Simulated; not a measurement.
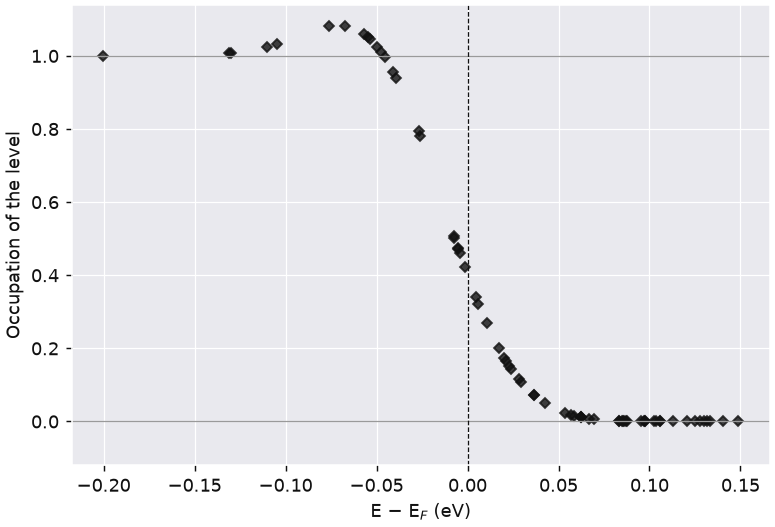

Occupations of the one-electron levels of the k mesh against their energy, from a run on TiCuC₂O₆, space group R-3 (No. 148), 10 atoms in the cell, cell charge −1 e, with the program.

> Which smearing scheme was used (Fermi-Dirac, Gaussian, Methfessel-Paxton or cold), and about what width?

cold (Marzari-Vanderbilt) smearing with a width of 0.05 eV. The occupations overshoot 1 below the Fermi level (up to 1.08) but never turn negative, and they are not symmetric about it.

Run time: the run behind this (10 atoms in its input) needed 28 s of wall time on one thread of Arm Neoverse V1. The host was shared with other jobs. The program was a development build.
